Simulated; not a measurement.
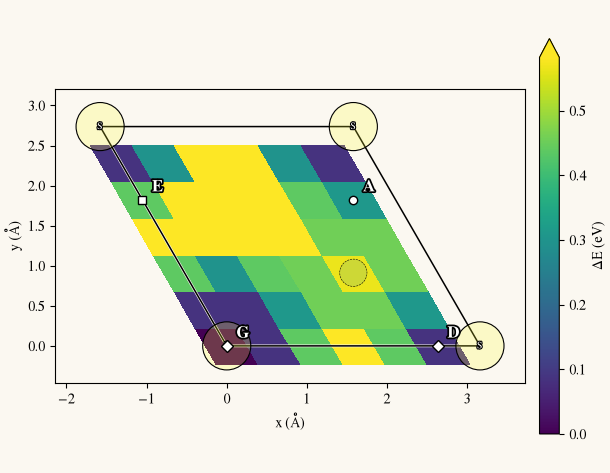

C on a two-dimensional sheet of WS₂ of the 1H type (12 atoms of substrate and one adsorbate in a 2 × 2 cell). C is moved over the surface cell; relaxed at each place: the height of the adsorbate's atoms; substrate rigid; the origin of the map has the adsorbate above S5. Places are given modulo a cell vector. The map is drawn in real space over the plane of the surface. Grid: 6 × 6 points; 10 points were computed and 26 follow by symmetry. Places are given in fractions of the 1 × 1 surface cell. Energies are in eV, from the lowest grid point. Energies and slopes of some neighbouring points disagree (a jump in structure or state, or too coarse a mesh). The magnetic moment jumps between some neighbouring points. All numbers below come from DFT PBE+D3(BJ), scalar-relativistic, plane waves, PAW. Settings: cutoff 420 eV, k-mesh 6×6×1, gaussian smearing 0.05 eV, spin-polarised.

The picture shows one coloured cell a grid point, labelled circles for the atoms of the top layer and small ones for the second layer, the outline of one cell of the plane, one colour for all values above the top of the scale, lettered points.

> Is E the lowest point of the computed grid?

No. E lies 0.44 eV above the lowest grid point, which is at the top site over a surface S atom, (0/6, 0/6) of the cell vectors.

> Rank the lettered points by energy, lowest first.

G (0.00 eV), D (0.08 eV), A (0.31 eV), E (0.44 eV).

PAW datasets: the set soft_1.

The run behind this (13 atoms in its input) took 26 min of wall time on 4 threads of Intel Xeon Platinum 8259CL (Skylake/Cascade Lake). The command was `dft run input.yaml --threads 4 --pin off --max-ram 12288MiB --backend cpu --events-out ev --progress --plain --runs-dir out`. The host was shared, so the time is rough. The program was a development build.
